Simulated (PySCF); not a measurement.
**C2H8OSi: NMR shielding calculation**

- system: C2H8OSi, SMILES CO[SiH2]C
- method: GIAO PBE0/pcSseg-1 NMR shielding, non-relativistic, gas phase (PySCF 2.14.0)

The geometry comes from this level: PBE0-D3(BJ)/def2-SVP. Figures and captions count atoms from 1; the log counts them from 0 in places.

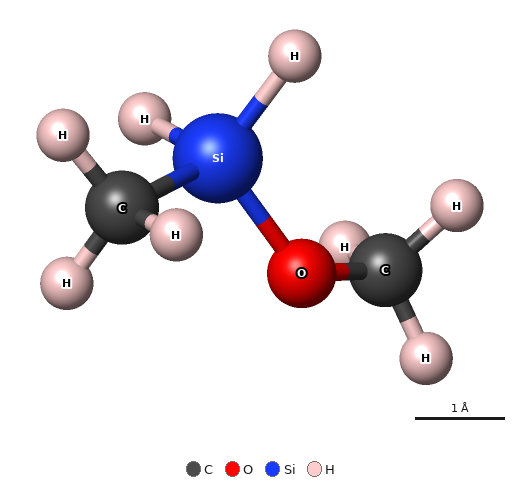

**Figure 1.** The input geometry (ball-and-stick view, seen at a tilt). Bond lengths as drawn: C–H 1.10 to 1.11 Å, C–O 1.40 Å, C–Si 1.86 Å, H–Si 1.50 Å and O–Si 1.67 Å.

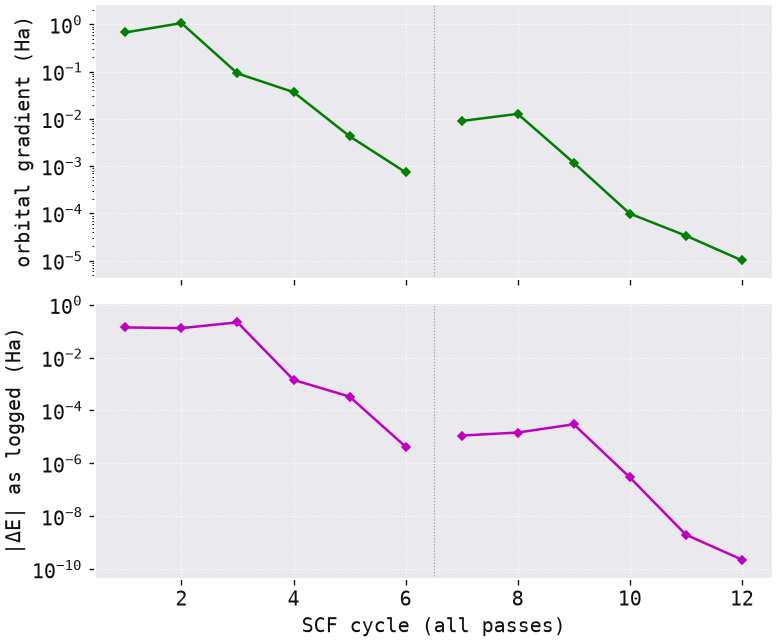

**Figure 2.** Convergence of the self-consistent field: orbital gradient and size of the energy change against the SCF cycle. The dotted line marks the change from a coarse to the final integration grid. The first 6 cycles use a coarse grid, the final grid takes over at cycle 7, and the field converges after 12 cycles in all.

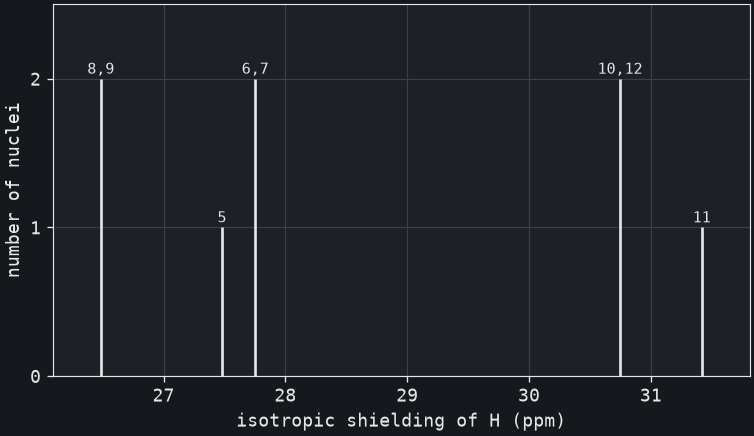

**Figure 3.** Isotropic shieldings of the hydrogen nuclei in this fixed geometry, labelled by atom number; shielding grows to the right, so chemical shift grows to the left. The least shielded is H8 (26.5 ppm), the most shielded H11 (31.4 ppm).

These pictures come from the run below.

**Input file**
```
{"job": {"xc": "PBE0", "basis": "pcSseg-1", "kind": "nmr", "pop": false}, "charge": 0, "multiplicity": 1}
C     -2.094261    -0.488550    -0.094790
O     -0.775097    -0.369545    -0.539606
Si     0.350416     0.651561     0.146851
C      1.938726     0.442033    -0.801471
H     -2.608274    -1.249291    -0.702714
H     -2.655135     0.460228    -0.193389
H     -2.151342    -0.806697     0.963717
H     -0.137958     2.068361     0.080523
H      0.533875     0.303868     1.594425
H      1.799042     0.716708    -1.858155
H      2.729510     1.081523    -0.379011
H      2.279742    -0.603602    -0.759022
```

The first line tells a small driver script what to run in PySCF; the rest is the geometry in Å.

Run as:
```bash
OMP_NUM_THREADS=1 python <driver script> task.json out
```

**What the program printed**
```
coarse grid: 9848 points
cycle   1  E = -445.3185647606  dE =  1.379e-01  |g| = 6.743e-01  |ddm| = 2.834e+00
cycle   2  E = -445.1885752360  dE =  1.300e-01  |g| = 1.065e+00  |ddm| = 1.471e+00
cycle   3  E = -445.4039754238  dE = -2.154e-01  |g| = 9.168e-02  |ddm| = 1.038e+00
cycle   4  E = -445.4054092598  dE = -1.434e-03  |g| = 3.685e-02  |ddm| = 8.479e-02
cycle   5  E = -445.4057433250  dE = -3.341e-04  |g| = 4.287e-03  |ddm| = 3.021e-02
cycle   6  E = -445.4057475973  dE = -4.272e-06  |g| = 7.390e-04  |ddm| = 4.220e-03
final grid: 88528 points
cycle   7  E = -445.4390484649  dE = -1.127e-05  |g| = 9.015e-03  |ddm| = 1.416e-02
cycle   8  E = -445.4390338286  dE =  1.464e-05  |g| = 1.276e-02  |ddm| = 1.301e-02
cycle   9  E = -445.4390638452  dE = -3.002e-05  |g| = 1.175e-03  |ddm| = 8.272e-03
cycle  10  E = -445.4390641400  dE = -2.947e-07  |g| = 9.865e-05  |ddm| = 1.008e-03
cycle  11  E = -445.4390641420  dE = -2.006e-09  |g| = 3.371e-05  |ddm| = 1.146e-04
cycle  12  E = -445.4390641422  dE = -2.284e-10  |g| = 1.010e-05  |ddm| = 3.446e-05
converged SCF energy = -445.4390641422

GIAO shielding tensors (ppm)
atom      isotropic    diamagn.    paramagn.     s11        s22        s33       span
  0 C      130.409     241.283    -110.874    102.627    104.930    183.669     81.042
  1 O      332.281     398.463     -66.182    294.640    350.059    352.143     57.503
  2 Si     358.945     880.695    -521.750    294.426    348.349    434.059    139.633
  3 C      188.040     254.840     -66.800    177.137    189.602    197.380     20.243
  4 H       27.480      27.523      -0.043     23.297     25.229     33.913     10.617
  5 H       27.744      28.050      -0.306     23.916     25.377     33.938     10.022
  6 H       27.761      28.540      -0.779     23.954     25.400     33.929      9.975
  7 H       26.483      29.845      -3.362     23.465     25.042     30.943      7.479
  8 H       26.487      30.186      -3.700     23.465     25.046     30.950      7.485
  9 H       30.743      30.168       0.574     26.589     28.346     37.293     10.705
 10 H       31.417      29.106       2.312     27.590     27.817     38.844     11.254
 11 H       30.751      30.918      -0.167     26.586     28.383     37.284     10.697
```

**Results in brief**

- outcome: converged
- total energy: −445.439064 hartree
- HOMO: −7.90 eV
- LUMO: 1.00 eV
- dipole moment: 0.44 D
- isotropic shielding, C: 130.4 to 188.0 ppm
- isotropic shielding, O: 332.3 ppm
- isotropic shielding, Si: 358.9 ppm
- isotropic shielding, H: 26.5 to 31.4 ppm
- hardware: 1 CPU thread, shared host
- wall time: 6 s
- peak memory: 0.55 GiB

Hardware: one thread of Arm Neoverse V1. The machine was shared with other jobs.
